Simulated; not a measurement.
## Geometry relaxation, with input and output: MnCu$_{2}$SnS$_{4}$ (part 1 of 3)

- system: MnCu$_{2}$SnS$_{4}$ (I-42m, 8 atoms in the cell)
- method: DFT PBE, scalar-relativistic, plane waves, PAW, spin-polarised

The structure was built on a prototype by a generator; it need not be a known phase. Figures and captions count atoms from 1; the log counts them from 0 in places.

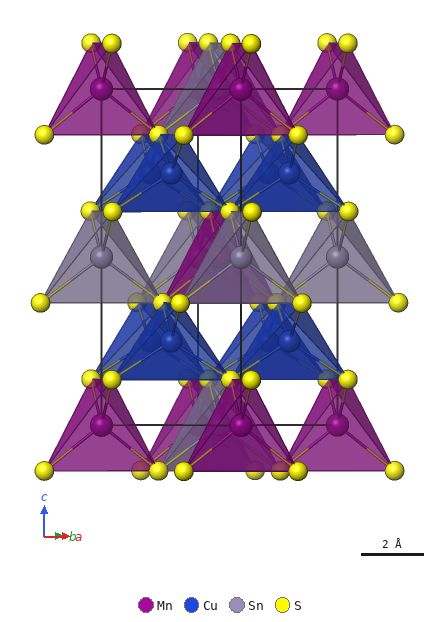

**Figure 1.** The starting structure (polyhedral view of the cell 2 times as large as that of the calculation, set on its symmetry axes, seen at an oblique angle; polyhedra are completed across the faces of the cell).

Summary:

| quantity | value |
| --- | --- |
| outcome | converged |
| space group (tolerance 0.01 Å) | I-42m (121) |
| electrons treated | 91 |
| free energy | −26784.9161 eV |
| Fermi energy | 8.216 eV |
| gap on the k-point mesh | none (metallic) |
| net moment of the cell | 4.89 μB |
| integrated absolute moment | 4.93 μB |
| pressure | 0.00 GPa |
| final volume | 165.32 Å³ |
| largest force (length of the vector) at the end | 0.002 eV/Å |
| final cell | a = 6.695 Å, b = 6.695 Å, c = 6.695 Å, α = 131.40°, β = 131.40°, γ = 71.19° |
| hardware | 4 threads of Intel Xeon @ 2.70GHz, 189 GiB of memory available, shared host |
| wall time | 7.2 min (CPU time 27 min) |
| peak memory | 1.6 GiB |

The input:
```yaml
crystal:
  lattice:
    - [-2.7467202, 2.7467202, 5.44292089]
    - [2.7467202, -2.7467202, 5.44292089]
    - [2.7467202, 2.7467202, -5.44292089]
  atoms:
    - { symbol: Mn, position: [0.0, 0.0, 0.0], spin: 4.31 }
    - { symbol: Cu, position: [0.25, 0.75, 0.5] }
    - { symbol: Cu, position: [0.75, 0.25, 0.5] }
    - { symbol: Sn, position: [0.5, 0.5, 0.0] }
    - { symbol: S, position: [0.377868, 0.894131, 0.0] }
    - { symbol: S, position: [0.622132, 0.622132, 0.516263] }
    - { symbol: S, position: [0.105869, 0.105869, 0.483737] }
    - { symbol: S, position: [0.894131, 0.377868, 0.0] }
basis:
  ecutwfc: 420
kpoints:
  mp_grid: { grid: [10, 10, 10] }
hamiltonian:
  xc: pbe
scf:
  occupations: { method: gaussian, width: 0.1 }
output:
  forces: true
  stress: true
  eigenvalues: true
  populations: true
  write_density: true
  write_potential: true
  elf: true
  volumetric_format: npy
magnetization:
  spin_polarized: true
relax:
  adjacent_minimum: "off"
  f_tol: 0.005
  max_steps: 80
  cell: { stress_tol: 0.05 }
```

Launched with:
```bash
dft run input.yaml --threads 4 --pin off --max-ram 10240MiB --backend cpu --events-out ev --progress --plain --runs-dir out
```

Log:
```
Engine: dft, x86_64-unknown-linux-gnu
Pseudopotentials: kind: paw
Pseudopotential: Mn, paw, valence charge 15, recommended cutoff 420 eV (normal), Mn.paw
Pseudopotential: Cu, paw, valence charge 19, recommended cutoff 420 eV (normal), Cu.paw
Pseudopotential: Sn, paw, valence charge 14, recommended cutoff 420 eV (normal), Sn.paw
Pseudopotential: S, paw, valence charge 6, recommended cutoff 420 eV (normal), S.paw
Functional definition: PBE
  parameter kappa = 0.804
  parameter beta = 0.06672455060314922
  exchange = pbe_x(kappa = kappa, mu = beta*pi^2/3)
  correlation = pbe_c(beta = beta)
Crystal: 8 atoms, lattice volume = 164.256 Å³
Basis set: ecut = 420 eV, 3203 PW (Γ), exchange–correlation on 90×90×90 points (8 copies of the dense FFT grid, shifted against one another)
Bands: 58, of which v1, the nominal top of the filled ones, is band 46 counted from 1 (45 counted from 0)
Symmetry: 8 space group operations
Space group: I-42m (ITA 121), of the structure as read, at distance tolerance 5.5e-5 Å
Magnetic group: BNS 121.327 (UNI 987), of the structure as read, at distance tolerance 5.5e-5 Å
k-points: 102 of 1000 (time reversal used)
Non-local potential: Mn, projectors of the file, l = 0: 3, l = 1: 2, l = 2: 3, l = 3: 1
Non-local potential: Cu, projectors of the file, l = 0: 3, l = 1: 2, l = 2: 3, l = 3: 1
Non-local potential: Sn, projectors of the file, l = 0: 2, l = 1: 2, l = 2: 2, l = 3: 2
Non-local potential: S, projectors of the file, l = 0: 2, l = 1: 2, l = 2: 2
PAW form: soft (Blöchl's): semilocal exchange-correlation on the pseudo side does not see the compensation charge
PAW one-centre angular grid: Mn, 590 points (default); XC on 64 Gauss nodes
PAW one-centre angular grid: Cu, 590 points (default); XC on 64 Gauss nodes
PAW one-centre angular grid: Sn, 590 points (default); XC on 64 Gauss nodes
PAW one-centre angular grid: S, 110 points (default); XC on 64 Gauss nodes
Initial density: superposition of atomic densities (chi_scale 0.1, normalization cell, long waves kept (reshape's long-wave potential 0.04 eV rms))
Starting moments: Σ|m| = 4.31 μB on 1 of 8 sites
Initial wavefunctions: pseudopotential atomic-orbital guess
Functional: x = pbe(κ = 0.804, μ = 0.2195149727645171), c = pbe(β = 0.06672455060314922)
SCF iter   1: F=—  HF=-26787.217274 eV  |F-HF|=—  |Δ(HF+E_count)|=         —  Δρ=9.69e-2 (↑7.75e-2 ↓9.69e-2)  dr2=5.89e1  dr2_m=2.28e-1  M=3.770 μB ∫|m|=3.862 μB  β_m=0.30  ethr=3.10e-3  ⟨swp⟩=6.9  Hψ=46652  notcnv=0  defer=50
Mixer restart at iter 1: flushing history
preconditioner: auto → Kerker (q_TF=auto, 2.473 Å⁻¹)  [metal: Δε(μ)=0.002 eV  Ē_g=10.431 eV  σ=0.100 eV  W_gap=0.01  n_scr=36 (ndim 8)  ℏωp=23.7 eV  f_vac=0.001  D(μ)=7.80/eV (n_scr^D=68)]
spin=Collinear: Kerker preconditioning applied to the charge; magnetization (m = ρ↑ − ρ↓) channel mixes plain (no charge-response kernel on spin).
SCF iter   2: F=—  HF=-26787.312330 eV  |F-HF|=—  |Δ(HF+E_count)|=   9.51e-2  Δρ=3.82e-2 (↑3.82e-2 ↓3.37e-2)  dr2=8.22e0  dr2_m=5.25e-2  M=4.802 μB ∫|m|=4.805 μB  β_m=0.29  ethr=3.10e-3  ⟨swp⟩=3.5  Hψ=26485  notcnv=0  defer=1003
SCF iter   3: F=—  HF=-26785.766917 eV  |F-HF|=—  |Δ(HF+E_count)|=    1.55e0  Δρ=1.76e-2 (↑1.54e-2 ↓1.76e-2)  dr2=4.55e0  dr2_m=1.53e-2  M=4.615 μB ∫|m|=4.631 μB  β_m=0.34  ethr=3.10e-3  ⟨swp⟩=2.0  Hψ=23548  notcnv=0  defer=1351
SCF iter   4: F=—  HF=-26785.251447 eV  |F-HF|=—  |Δ(HF+E_count)|=   5.15e-1  Δρ=1.05e-2 (↑1.05e-2 ↓9.95e-3)  dr2=1.97e0  dr2_m=6.54e-3  M=4.705 μB ∫|m|=4.723 μB  β_m=0.45  ethr=3.10e-3  ⟨swp⟩=2.0  Hψ=14803  notcnv=0  defer=1347
SCF iter   5: F=—  HF=-26784.832746 eV  |F-HF|=—  |Δ(HF+E_count)|=   4.19e-1  Δρ=5.31e-3 (↑3.94e-3 ↓5.31e-3)  dr2=1.59e-1  dr2_m=2.98e-3  M=4.821 μB ∫|m|=4.853 μB  β_m=0.66  ethr=2.16e-3  ⟨swp⟩=2.8  Hψ=15179  notcnv=0  defer=1347
SCF iter   6: F=—  HF=-26784.902282 eV  |F-HF|=—  |Δ(HF+E_count)|=         —  Δρ=4.29e-3 (↑2.43e-3 ↓4.29e-3)  dr2=3.75e-2  dr2_m=1.14e-2  M=4.872 μB ∫|m|=4.914 μB  β_m=0.66  ethr=1.75e-4  ⟨swp⟩=2.3  Hψ=20758  notcnv=0  defer=1302
Mixer restart at iter 6: flushing history
SCF iter   7: F=—  HF=-26784.911621 eV  |F-HF|=—  |Δ(HF+E_count)|=   9.34e-3  Δρ=2.94e-3 (↑2.94e-3 ↓2.66e-3)  dr2=2.29e-2  dr2_m=2.49e-3  M=4.852 μB ∫|m|=4.896 μB  β_m=0.65  ethr=4.12e-5  ⟨swp⟩=2.0  Hψ=16757  notcnv=0  defer=1304
SCF iter   8: F=—  HF=-26784.914401 eV  |F-HF|=—  |Δ(HF+E_count)|=   2.78e-3  Δρ=3.20e-3 (↑2.86e-3 ↓3.20e-3)  dr2=4.34e-2  dr2_m=1.26e-3  M=4.880 μB ∫|m|=4.922 μB  β_m=0.52  ethr=2.52e-5  ⟨swp⟩=2.0  Hψ=22556  notcnv=0  defer=1304
SCF iter   9: F=—  HF=-26784.908469 eV  |F-HF|=—  |Δ(HF+E_count)|=   5.93e-3  Δρ=3.64e-4 (↑3.64e-4 ↓3.31e-4)  dr2=8.67e-4  dr2_m=2.84e-5  M=4.863 μB ∫|m|=4.907 μB  β_m=0.56  ethr=2.52e-5  ⟨swp⟩=2.0  Hψ=16896  notcnv=0  defer=1301
SCF iter  10: F=—  HF=-26784.908828 eV  |F-HF|=—  |Δ(HF+E_count)|=   3.59e-4  Δρ=2.95e-4 (↑2.47e-4 ↓2.95e-4)  dr2=5.38e-4  dr2_m=5.21e-6  M=4.862 μB ∫|m|=4.906 μB  β_m=0.78  ethr=9.53e-7  ⟨swp⟩=2.1  Hψ=17206  notcnv=0  defer=1301
SCF iter  11: F=—  HF=-26784.909204 eV  |F-HF|=—  |Δ(HF+E_count)|=   3.76e-4  Δρ=7.39e-5 (↑7.39e-5 ↓6.41e-5)  dr2=4.78e-5  dr2_m=1.69e-7  M=4.860 μB ∫|m|=4.904 μB  β_m=0.89  ethr=5.91e-7  ⟨swp⟩=2.0  Hψ=17641  notcnv=0  defer=1301
SCF iter  12: F=—  HF=-26784.909240 eV  |F-HF|=—  |Δ(HF+E_count)|=   3.64e-5  Δρ=8.30e-5 (↑7.38e-5 ↓8.30e-5)  dr2=3.34e-5  dr2_m=8.20e-8  M=4.861 μB ∫|m|=4.905 μB  β_m=0.95  ethr=5.25e-8  ⟨swp⟩=2.0  Hψ=16842  notcnv=0  defer=1301
SCF iter  13: F=—  HF=-26784.909240 eV  |F-HF|=—  |Δ(HF+E_count)|=   5.85e-9  Δρ=1.84e-5 (↑1.74e-5 ↓1.84e-5)  dr2=2.29e-6  dr2_m=2.21e-8  M=4.861 μB ∫|m|=4.905 μB  β_m=0.97  ethr=3.67e-8  ⟨swp⟩=2.0  Hψ=16510  notcnv=0  defer=1301
SCF iter  14: F=—  HF=-26784.909240 eV  |F-HF|=—  |Δ(HF+E_count)|=   1.81e-7  Δρ=6.84e-6 (↑6.84e-6 ↓6.55e-6)  dr2=3.72e-7  dr2_m=7.50e-9  M=4.861 μB ∫|m|=4.905 μB  β_m=0.96  ethr=2.51e-9  ⟨swp⟩=1.3  Hψ=11899  notcnv=0  defer=1301
SCF iter  15: F=-26784.909240 eV  HF=-26784.909240 eV  |F-HF|=3.03e-8  |Δ(HF+E_count)|=   3.92e-8  Δρ=3.83e-6 (↑3.83e-6 ↓3.28e-6)  dr2=7.38e-8  dr2_m=3.54e-10  M=4.861 μB ∫|m|=4.905 μB  ethr=1.10e-10  ⟨swp⟩=14.7  Hψ=92240  notcnv=0
SCF 1 converged in 15 iterations: F = -26784.909240 eV  dr2 = 7.38e-8
  greatest PAW one-centre occupation: 1.003 electrons in one spin orbital (limit 2), on the Mn atom at site 0 (counted from 0), in its partial waves of l = 1
relax step   1: F+E_penalty+E_count = -26784.90924029 eV  Δ(F+E_penalty+E_count) = +0.000e0 eV  max|allowed force component| = 1.398e-1 eV/Å  Δτ_max = 0.0000 Å  P = +0.318 GPa  Ω = 164.256 Å³  (15 SCF iters, dr2 threshold 1.00e-7 eV, accepted)
Crystal: 8 atoms, lattice volume = 164.515 Å³
Basis set: ecut = 420 eV, 3219 PW (Γ), exchange–correlation on 90×90×90 points (8 copies of the dense FFT grid, shifted against one another)
Initial density: handed on by an earlier stage of this run
Starting moments: Σ|m| = 4.31 μB on 1 of 8 sites; this step starts from the density that it was given
Initial wavefunctions: those handed on with the density
iter 1 solved again at ethr=2.98e-6 eV; its pass at ethr=3.10e-3 eV (dr2=2.71e-3 eV) is discarded
SCF iter   1: F=—  HF=-26784.914708 eV  |F-HF|=—  |Δ(HF+E_count)|=         —  Δρ=8.67e-4 (↑8.67e-4 ↓7.46e-4)  dr2=2.82e-3  dr2_m=8.98e-5  M=4.880 μB ∫|m|=4.922 μB  β_m=0.65  ethr=2.98e-6  ⟨swp⟩=2.5  Hψ=48654  notcnv=0
preconditioner: auto → Kerker (q_TF=auto, 2.317 Å⁻¹)  [metal: Δε(μ)=0.012 eV  Ē_g=10.966 eV  σ=0.100 eV  W_gap=0.07  n_scr=36 (ndim 8)  ℏωp=23.7 eV  f_vac=0.039  D(μ)=1.05/eV (n_scr^D=0)]
spin=Collinear: Kerker preconditioning applied to the charge; magnetization (m = ρ↑ − ρ↓) channel mixes plain (no charge-response kernel on spin).
SCF iter   2: F=—  HF=-26784.915432 eV  |F-HF|=—  |Δ(HF+E_count)|=   7.23e-4  Δρ=1.14e-3 (↑1.00e-3 ↓1.14e-3)  dr2=4.63e-3  dr2_m=9.32e-6  M=4.872 μB ∫|m|=4.915 μB  β_m=0.23  ethr=2.98e-6  ⟨swp⟩=2.0  Hψ=21130  notcnv=0
SCF iter   3: F=—  HF=-26784.914481 eV  |F-HF|=—  |Δ(HF+E_count)|=   9.50e-4  Δρ=2.84e-4 (↑1.96e-4 ↓2.84e-4)  dr2=2.21e-4  dr2_m=1.90e-5  M=4.876 μB ∫|m|=4.919 μB  β_m=0.51  ethr=2.98e-6  ⟨swp⟩=2.0  Hψ=15208  notcnv=0
SCF iter   4: F=—  HF=-26784.914425 eV  |F-HF|=—  |Δ(HF+E_count)|=   5.65e-5  Δρ=8.31e-5 (↑6.25e-5 ↓8.31e-5)  dr2=3.06e-5  dr2_m=2.68e-7  M=4.877 μB ∫|m|=4.920 μB  β_m=0.76  ethr=2.43e-7  ⟨swp⟩=2.0  Hψ=16567  notcnv=0
SCF iter   5: F=—  HF=-26784.914424 eV  |F-HF|=—  |Δ(HF+E_count)|=   9.52e-7  Δρ=1.91e-5 (↑1.91e-5 ↓1.70e-5)  dr2=2.33e-6  dr2_m=2.41e-8  M=4.877 μB ∫|m|=4.920 μB  β_m=0.80  ethr=3.37e-8  ⟨swp⟩=2.0  Hψ=14447  notcnv=0
SCF iter   6: F=—  HF=-26784.914425 eV  |F-HF|=—  |Δ(HF+E_count)|=   1.35e-6  Δρ=1.36e-5 (↑1.36e-5 ↓1.04e-5)  dr2=3.29e-7  dr2_m=1.43e-7  M=4.877 μB ∫|m|=4.920 μB  β_m=0.83  ethr=2.56e-9  ⟨swp⟩=2.0  Hψ=20721  notcnv=0
SCF iter   7: F=—  HF=-26784.914425 eV  |F-HF|=—  |Δ(HF+E_count)|=   3.22e-7  Δρ=8.11e-6 (↑6.22e-6 ↓8.11e-6)  dr2=4.09e-7  dr2_m=4.31e-9  M=4.877 μB ∫|m|=4.920 μB  β_m=0.92  ethr=3.62e-10  ⟨swp⟩=2.0  Hψ=20715  notcnv=0
SCF iter   8: F=-26784.914426 eV  HF=-26784.914426 eV  |F-HF|=1.13e-7  |Δ(HF+E_count)|=   3.16e-7  Δρ=7.38e-6 (↑7.38e-6 ↓5.96e-6)  dr2=1.87e-7  dr2_m=1.17e-8  M=4.877 μB ∫|m|=4.920 μB  ethr=3.62e-10  ⟨swp⟩=6.5  Hψ=76517  notcnv=0
SCF 2 converged in 8 iterations: F = -26784.914426 eV  dr2 = 1.87e-7
relax step   2: F+E_penalty+E_count = -26784.91442565 eV  Δ(F+E_penalty+E_count) = -5.185e-3 eV  max|allowed force component| = 5.098e-2 eV/Å  Δτ_max = 0.0110 Å  P = +0.277 GPa  Ω = 164.515 Å³  energy of the carried Pulay correction = -7.334e-5 eV  (8 SCF iters, dr2 threshold 8.00e-7 eV, accepted)
Crystal: 8 atoms, lattice volume = 165.318 Å³
iter 1 solved again at ethr=3.63e-6 eV; its pass at ethr=3.10e-3 eV (dr2=3.30e-3 eV) is discarded
SCF iter   1: F=—  HF=-26784.916104 eV  |F-HF|=—  |Δ(HF+E_count)|=         —  Δρ=8.51e-4 (↑8.37e-4 ↓8.51e-4)  dr2=3.49e-3  dr2_m=8.02e-5  M=4.892 μB ∫|m|=4.933 μB  β_m=0.65  ethr=3.63e-6  ⟨swp⟩=3.0  Hψ=50000  notcnv=0
preconditioner: auto → Kerker (q_TF=auto, 2.315 Å⁻¹)  [metal: Δε(μ)=0.005 eV  Ē_g=10.948 eV  σ=0.100 eV  W_gap=0.03  n_scr=36 (ndim 8)  ℏωp=23.6 eV  f_vac=0.040  D(μ)=1.00/eV (n_scr^D=0)]
spin=Collinear: Kerker preconditioning applied to the charge; magnetization (m = ρ↑ − ρ↓) channel mixes plain (no charge-response kernel on spin).
SCF iter   2: F=—  HF=-26784.917045 eV  |F-HF|=—  |Δ(HF+E_count)|=   9.40e-4  Δρ=1.25e-3 (↑1.16e-3 ↓1.25e-3)  dr2=5.84e-3  dr2_m=7.79e-6  M=4.883 μB ∫|m|=4.925 μB  β_m=0.20  ethr=3.63e-6  ⟨swp⟩=2.0  Hψ=21128  notcnv=0
SCF iter   3: F=—  HF=-26784.915886 eV  |F-HF|=—  |Δ(HF+E_count)|=   1.16e-3  Δρ=3.57e-4 (↑2.98e-4 ↓3.57e-4)  dr2=4.39e-4  dr2_m=1.89e-5  M=4.887 μB ∫|m|=4.929 μB  β_m=0.56  ethr=3.63e-6  ⟨swp⟩=2.0  Hψ=15005  notcnv=0
SCF iter   4: F=—  HF=-26784.915769 eV  |F-HF|=—  |Δ(HF+E_count)|=   1.17e-4  Δρ=1.04e-4 (↑9.17e-5 ↓1.04e-4)  dr2=6.69e-5  dr2_m=4.14e-7  M=4.888 μB ∫|m|=4.930 μB  β_m=0.78  ethr=4.82e-7  ⟨swp⟩=2.0  Hψ=15897  notcnv=0
SCF iter   5: F=—  HF=-26784.915759 eV  |F-HF|=—  |Δ(HF+E_count)|=   9.91e-6  Δρ=7.10e-5 (↑7.10e-5 ↓2.49e-5)  dr2=8.56e-6  dr2_m=1.36e-6  M=4.889 μB ∫|m|=4.931 μB  β_m=0.68  ethr=7.35e-8  ⟨swp⟩=2.0  Hψ=15995  notcnv=0
SCF iter   6: F=—  HF=-26784.915757 eV  |F-HF|=—  |Δ(HF+E_count)|=   2.18e-6  Δρ=1.85e-5 (↑1.43e-5 ↓1.85e-5)  dr2=5.93e-7  dr2_m=1.96e-7  M=4.889 μB ∫|m|=4.930 μB  β_m=0.74  ethr=9.40e-9  ⟨swp⟩=2.0  Hψ=20719  notcnv=0
SCF iter   7: F=—  HF=-26784.915759 eV  |F-HF|=—  |Δ(HF+E_count)|=   2.16e-6  Δρ=1.40e-5 (↑9.31e-6 ↓1.40e-5)  dr2=5.88e-7  dr2_m=3.67e-8  M=4.889 μB ∫|m|=4.930 μB  β_m=0.87  ethr=6.52e-10  ⟨swp⟩=2.0  Hψ=16168  notcnv=0
SCF iter   8: F=—  HF=-26784.915760 eV  |F-HF|=—  |Δ(HF+E_count)|=   1.53e-6  Δρ=9.05e-6 (↑8.29e-6 ↓9.05e-6)  dr2=2.96e-7  dr2_m=2.69e-8  M=4.889 μB ∫|m|=4.930 μB  β_m=0.93  ethr=6.46e-10  ⟨swp⟩=2.0  Hψ=20736  notcnv=0
SCF iter   9: F=-26784.915760 eV  HF=-26784.915760 eV  |F-HF|=6.30e-8  |Δ(HF+E_count)|=   3.53e-8  Δρ=3.74e-6 (↑3.12e-6 ↓3.74e-6)  dr2=6.10e-8  dr2_m=2.24e-9  M=4.889 μB ∫|m|=4.930 μB  ethr=2.44e-10  ⟨swp⟩=6.7  Hψ=69613  notcnv=0
SCF 3 converged in 9 iterations: F = -26784.915760 eV  dr2 = 6.10e-8
relax step   3: F+E_penalty+E_count = -26784.91576036 eV  Δ(F+E_penalty+E_count) = -1.335e-3 eV  max|allowed force component| = 5.765e-3 eV/Å  Δτ_max = 0.0073 Å  P = -0.002 GPa  Ω = 165.318 Å³  energy of the carried Pulay correction = -3.004e-4 eV  (9 SCF iters, dr2 threshold 2.22e-7 eV, accepted)
Crystal: 8 atoms, lattice volume = 165.319 Å³
iter 1 solved again at ethr=6.40e-9 eV; its pass at ethr=3.10e-3 eV (dr2=5.83e-6 eV) is discarded
SCF iter   1: F=—  HF=-26784.915785 eV  |F-HF|=—  |Δ(HF+E_count)|=         —  Δρ=8.48e-5 (↑8.48e-5 ↓4.98e-5)  dr2=6.61e-6  dr2_m=5.20e-6  M=4.891 μB ∫|m|=4.933 μB  β_m=0.65  ethr=6.40e-9  ⟨swp⟩=2.8  Hψ=48522  notcnv=0
preconditioner: auto → Kerker (q_TF=auto, 2.315 Å⁻¹)  [metal: Δε(μ)=0.004 eV  Ē_g=10.941 eV  σ=0.100 eV  W_gap=0.02  n_scr=36 (ndim 8)  ℏωp=23.6 eV  f_vac=0.039  D(μ)=1.01/eV (n_scr^D=0)]
spin=Collinear: Kerker preconditioning applied to the charge; magnetization (m = ρ↑ − ρ↓) channel mixes plain (no charge-response kernel on spin).
SCF iter   2: F=—  HF=-26784.915783 eV  |F-HF|=—  |Δ(HF+E_count)|=   1.95e-6  Δρ=2.89e-5 (↑1.64e-5 ↓2.89e-5)  dr2=2.82e-6  dr2_m=3.72e-7  M=4.891 μB ∫|m|=4.933 μB  β_m=0.56  ethr=6.40e-9  ⟨swp⟩=2.0  Hψ=20683  notcnv=0
SCF iter   3: F=—  HF=-26784.915785 eV  |F-HF|=—  |Δ(HF+E_count)|=   1.26e-6  Δρ=1.89e-5 (↑1.54e-5 ↓1.89e-5)  dr2=1.55e-6  dr2_m=3.12e-7  M=4.891 μB ∫|m|=4.933 μB  β_m=0.78  ethr=3.10e-9  ⟨swp⟩=2.0  Hψ=16618  notcnv=0
SCF iter   4: F=—  HF=-26784.915785 eV  |F-HF|=—  |Δ(HF+E_count)|=   7.33e-7  Δρ=8.61e-6 (↑8.52e-6 ↓8.61e-6)  dr2=7.59e-7  dr2_m=2.31e-9  M=4.891 μB ∫|m|=4.933 μB  β_m=0.89  ethr=1.71e-9  ⟨swp⟩=2.0  Hψ=16384  notcnv=0
SCF iter   5: F=—  HF=-26784.915786 eV  |F-HF|=—  |Δ(HF+E_count)|=   2.32e-7  Δρ=2.39e-5 (↑2.23e-5 ↓2.39e-5)  dr2=2.39e-6  dr2_m=5.14e-9  M=4.892 μB ∫|m|=4.933 μB  β_m=0.60  ethr=8.34e-10  ⟨swp⟩=2.0  Hψ=21136  notcnv=0  recentre
SCF iter   6: F=—  HF=-26784.915785 eV  |F-HF|=—  |Δ(HF+E_count)|=   6.33e-7  Δρ=4.17e-6 (↑4.17e-6 ↓3.87e-6)  dr2=6.82e-8  dr2_m=6.31e-10  M=4.892 μB ∫|m|=4.933 μB  β_m=0.80  ethr=8.34e-10  ⟨swp⟩=2.0  Hψ=21130  notcnv=0
SCF iter   7: F=—  HF=-26784.915785 eV  |F-HF|=—  |Δ(HF+E_count)|=   2.10e-7  Δρ=1.27e-6 (↑8.93e-7 ↓1.27e-6)  dr2=2.99e-9  dr2_m=1.31e-9  M=4.891 μB ∫|m|=4.933 μB  β_m=0.90  ethr=7.49e-11  ⟨swp⟩=2.0  Hψ=20022  notcnv=0
SCF iter   8: F=—  HF=-26784.915785 eV  |F-HF|=—  |Δ(HF+E_count)|=   8.12e-9  Δρ=3.74e-7 (↑3.30e-7 ↓3.74e-7)  dr2=5.02e-10  dr2_m=1.06e-10  M=4.891 μB ∫|m|=4.933 μB  β_m=0.95  ethr=3.28e-12  ⟨swp⟩=2.0  Hψ=20712  notcnv=0
SCF iter   9: F=-26784.915785 eV  HF=-26784.915785 eV  |F-HF|=1.20e-10  |Δ(HF+E_count)|=  5.46e-10  Δρ=1.85e-7 (↑1.09e-7 ↓1.85e-7)  dr2=1.94e-10  dr2_m=3.23e-12  M=4.891 μB ∫|m|=4.933 μB  ethr=1.00e-12  ⟨swp⟩=4.9  Hψ=58472  notcnv=0
SCF 4 converged in 9 iterations: F = -26784.915785 eV  dr2 = 1.94e-10
relax step   4: F+E_penalty+E_count = -26784.91578511 eV  Δ(F+E_penalty+E_count) = -2.475e-5 eV  max|allowed force component| = 1.570e-3 eV/Å  Δτ_max = 0.0011 Å  P = +0.004 GPa  Ω = 165.319 Å³  energy of the carried Pulay correction = -3.006e-4 eV  (9 SCF iters, dr2 threshold 2.08e-9 eV, accepted)
Initial wavefunctions: pseudopotential atomic-orbital guess (no wavefunctions were taken with the density)
iter 1 solved again at ethr=1.27e-7 eV; its pass at ethr=3.10e-3 eV (dr2=1.15e-4 eV) is discarded
```
